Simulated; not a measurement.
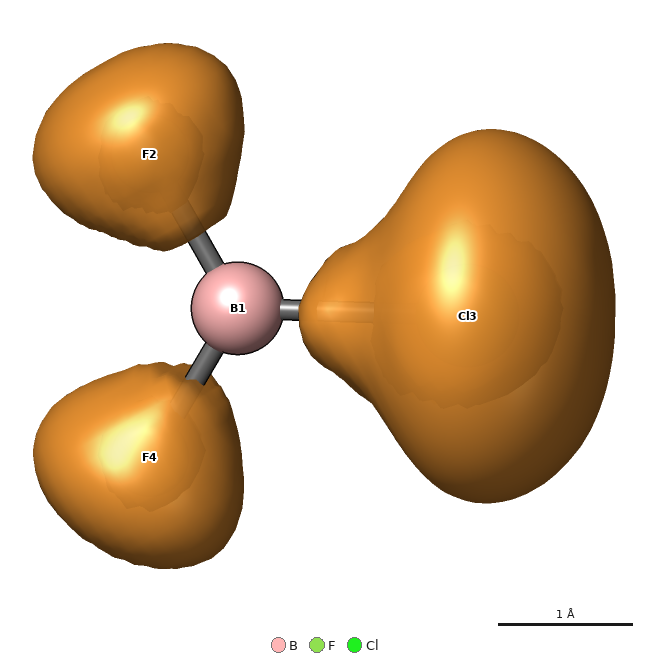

*BClF2. Isosurface of the electron localisation function at 0.75 (orange), seen at a tilt. Core shells and regions of very low density are left out.*

Theory: RKS revPBE-D4/def2-SVP.

Describe the localisation domains.

The ELF exceeds this value in one region on Cl in which the atom's valence shell and bonds are merged and two regions on F in which the atom's valence shell and bonds are merged.

Values along some short contacts:
B–F (1.33 Å): the ELF peaks at about 0.85 between the atoms: a shared but strongly polarised pair. B–Cl (1.76 Å): the ELF peaks at about 0.90 between the atoms (a polar covalent bond).

Cost: the revPBE-D4/def2-SVP relaxation behind this (4 atoms in its input) took 6.5 s of wall time on one thread of Arm Neoverse V1, with a peak memory of 0.1 GiB. The host was shared with other jobs. The program was a development build.
